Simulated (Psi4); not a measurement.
**C3H5Br (allyl bromide) at HF/6-31G(d) (spherical functions)**

What is the energy change on altering one bond length of C3H5Br (allyl bromide) at HF/6-31G* (spherical functions)? The job is set up through an ASE script.

The calculation is run with Psi4 1.11.

2 further runs of the same task are left out: 1 that didn't finish, 1 set aside as unsound or not needed.

## Step 1: The molecule

The species is C3H5Br (9 atoms), meant as a singlet with charge 0. As SMILES, `C=CCBr`. Geometry: relaxed at PBE0-D4/def2-TZVP. This is one conformer, not always the lowest.

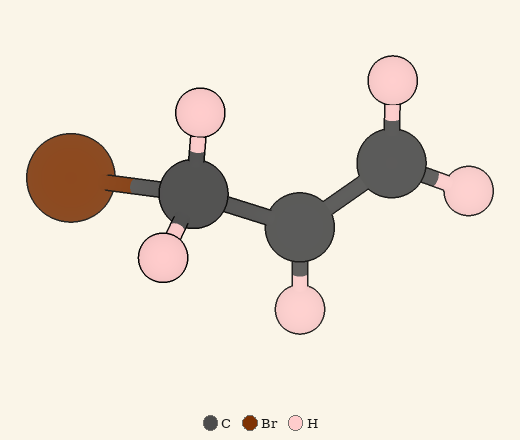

Viewed from a chosen angle; carbon dark grey, bromine brown, hydrogen pink.

## Step 2: A single-point energy at HF/6-31G(d) (spherical functions)

File c3h5br.xyz:

```xyz
9
C3H5Br
C     -0.305200     1.320240    -0.458070
C      0.342750     0.164230    -0.422840
C      0.141850    -0.848590     0.635190
Br    -0.595010    -2.504330    -0.115360
H     -0.120070     2.048660    -1.238240
H     -1.044080     1.578130     0.294020
H      1.069630    -0.080720    -1.192280
H     -0.565270    -0.521580     1.394200
H      1.075430    -1.156050     1.103410
```

File run.py:

```python
import numpy as np
from ase.calculators.psi4 import Psi4
from ase.io import read

atoms = read('c3h5br.xyz')
calc = Psi4(atoms=atoms, method='scf', basis='6-31G*', memory='2200MB', num_threads=1, charge=0, multiplicity=1, label='c3h5br', reference='rhf')
calc.psi4.set_options({'puream': True, 'e_convergence': 1e-09, 'd_convergence': 1e-08, 'scf_type': 'pk'})
atoms.calc = calc

print(f'energy: {atoms.get_potential_energy():.6f} eV')
```

Run with:

```sh
$ python run.py
```

c3h5br.dat (excerpt; [...] marks lines left out):

```text
[...]
  Running in c1 symmetry.
[...]
  Nuclear repulsion =  218.624762310607196
[...]
  Multiplicity = 1
[...]
  Nalpha       = 29
  Nbeta        = 29
[...]
    Number of basis functions: 84
[...]
   @RHF iter   1: -2688.36881913976595   -2.18138e+00   1.34742e-02 DIIS/ADIIS
[...]
   @RHF iter  12: -2688.59141109887287   -6.36646e-12   7.24649e-09 DIIS
[...]
    Orbital Energies [Eh]
    ---------------------
    Doubly Occupied:
       1A   -490.001313     2A    -65.180179     3A    -58.538899
       4A    -58.537352     5A    -58.537331     6A    -11.296171
       7A    -11.249690     8A    -11.239763     9A     -9.839058
      10A     -7.451674    11A     -7.443093    12A     -7.442952
      13A     -3.172004    14A     -3.168293    15A     -3.168157
      16A     -3.158779    17A     -3.158778    18A     -1.110950
      19A     -1.019344    20A     -0.901443    21A     -0.779196
      22A     -0.668510    23A     -0.620785    24A     -0.582640
      25A     -0.525402    26A     -0.509874    27A     -0.404065
      28A     -0.397105    29A     -0.371554
[...]
  @RHF Final Energy: -2688.59141109887287
   => Energetics <=
    Nuclear Repulsion Energy =            218.6247623106071956
    One-Electron Energy =               -4173.4836386383822173
    Two-Electron Energy =                1266.2674652289019832
    Total Energy =                      -2688.5914110988728680
[...]
 Multipole Moments:
 ------------------------------------------------------------------------------------
     Multipole            Electronic (a.u.)      Nuclear  (a.u.)        Total (a.u.)
 ------------------------------------------------------------------------------------
 L = 1.  Multiply by 2.5417464519 to convert [e a0] to [Debye]
 Dipole X            :         -3.6814101            4.0200005            0.3385904
 Dipole Y            :        -16.1441967           16.9904968            0.8463001
 Dipole Z            :         -0.6571362            0.9462674            0.2891312
 Magnitude           :                                                    0.9562762
[...]
```

Standard output:

```text
energy: -73160.298749 eV
```

It took 4.5 s on 1 thread of Intel Xeon Platinum 8259CL at 2.50GHz (Skylake/Cascade Lake), shared host; peak memory 0.34 GiB.

## Step 3: The distorted shape: energy and gradient at HF/6-31G(d) (spherical functions)

File run_ase.py:

```python
import numpy as np
from ase.calculators.psi4 import Psi4
from ase import Atoms

atoms = Atoms(['C', 'C', 'C', 'Br', 'H', 'H', 'H', 'H', 'H'], positions=[
    [-1.082737, 2.707447, -0.500346],
    [0.342750, 0.164230, -0.422840],
    [0.141850, -0.848590, 0.635190],
    [-0.595010, -2.504330, -0.115360],
    [-0.897607, 3.435867, -1.280516],
    [-1.821617, 2.965337, 0.251744],
    [1.069630, -0.080720, -1.192280],
    [-0.565270, -0.521580, 1.394200],
    [1.075430, -1.156050, 1.103410],
])
calc = Psi4(atoms=atoms, method='scf', basis='6-31G*', memory='2200MB', num_threads=1, charge=0, multiplicity=1, label='calc')
calc.psi4.set_options({'puream': True, 'e_convergence': 1e-09, 'd_convergence': 1e-08, 'scf_type': 'pk'})
atoms.calc = calc

forces = atoms.get_forces()
print(f'energy: {atoms.get_potential_energy():.6f} eV')
print('forces / eV A^-1')
print(np.round(forces, 5))
```

Run with:

```sh
$ python run_ase.py
```

calc.dat (excerpt; [...] marks lines left out):

```text
[...]
  Running in c1 symmetry.
[...]
  Nuclear repulsion =  194.595000902203935
[...]
  Multiplicity = 1
[...]
  Nalpha       = 29
  Nbeta        = 29
[...]
    Number of basis functions: 84
[...]
   @RHF iter   1: -2687.89592693094573   -2.68751e+00   1.35904e-02 DIIS/ADIIS
[...]
   @RHF iter  22: -2688.27537571014000   -1.72804e-11   5.84502e-09 DIIS
[...]
  @RHF Final Energy: -2688.27537571014000
   => Energetics <=
    Nuclear Repulsion Energy =            194.5950009022039353
    One-Electron Energy =               -4125.3907339806382879
    Two-Electron Energy =                1242.5203573682942988
    Total Energy =                      -2688.2753757101399970
[...]
 Multipole Moments:
 ------------------------------------------------------------------------------------
     Multipole            Electronic (a.u.)      Nuclear  (a.u.)        Total (a.u.)
 ------------------------------------------------------------------------------------
 L = 1.  Multiply by 2.5417464519 to convert [e a0] to [Debye]
 Dipole X            :         -1.9414483            2.2224683            0.2810200
 Dipole Y            :        -19.4533293           20.1974815            0.7441522
 Dipole Z            :         -0.5491168            0.8485325            0.2994158
 Magnitude           :                                                    0.8499321
[...]
  -Total Gradient:
     Atom            X                  Y                   Z
    ------   -----------------  -----------------  -----------------
       1       -0.003907725477     0.014667351547    -0.000057902706
       2       -0.010450340400    -0.004473628057    -0.005167696168
       3       -0.005589874537     0.002799982881    -0.004331504686
       4        0.003267471728     0.004665366609     0.004298467821
       5        0.012867056556    -0.017021357404    -0.005430528258
       6        0.005537664046    -0.020593901551     0.006563023857
       7        0.000950510569     0.020052115127    -0.001829287212
       8       -0.003339739976     0.005213226124     0.006203555823
       9        0.000664977480    -0.005309155228    -0.000248128470
[...]
```

The script printed:

```text
energy: -73151.698988 eV
forces / eV A^-1
[[ 0.20094 -0.75423  0.00298]
 [ 0.53738  0.23004  0.26573]
 [ 0.28744 -0.14398  0.22273]
 [-0.16802 -0.2399  -0.22104]
 [-0.66165  0.87527  0.27925]
 [-0.28476  1.05898 -0.33748]
 [-0.04888 -1.03112  0.09407]
 [ 0.17174 -0.26807 -0.319  ]
 [-0.03419  0.27301  0.01276]]
```

Wall time 10 s (1 thread of Intel Xeon Platinum 8259CL at 2.50GHz (Skylake/Cascade Lake), shared host); peak memory 0.34 GiB.

## Step 4: What came out

At HF/6-31G* (spherical functions):

| quantity | value |
| --- | --- |
| first shape: total energy | -2688.59141 Eh |
| first shape: dipole moment | 2.43 D |
| first shape: HOMO energy | -10.11 eV |
| first shape: LUMO energy | 3.48 eV |
| first shape: HOMO–LUMO gap | 13.59 eV |
| distorted shape: total energy | -2688.27538 Eh |
| distorted shape: dipole moment | 2.16 D |
| distorted shape: HOMO energy | -7.79 eV |
| distorted shape: LUMO energy | 1.83 eV |
| distorted shape: HOMO–LUMO gap | 9.62 eV |
| distorted shape: largest force on an atom | 1.147 eV/Å |
| energy change with the C1–C2 bond stretched from 1.326 to 2.917 Å | 8.600 eV |

**Reading.** One bond (distorted shape) is far stretched, which a spin-restricted single reference describes badly; a broken-symmetry solution may lie lower. With the C1–C2 bond stretched from 1.326 to 2.917 Å the energy rises by 8.60 eV (830 kJ/mol). The first shape isn't relaxed at this level, so the change isn't measured from a minimum. A restricted reference can't describe the breaking bond well at this length.
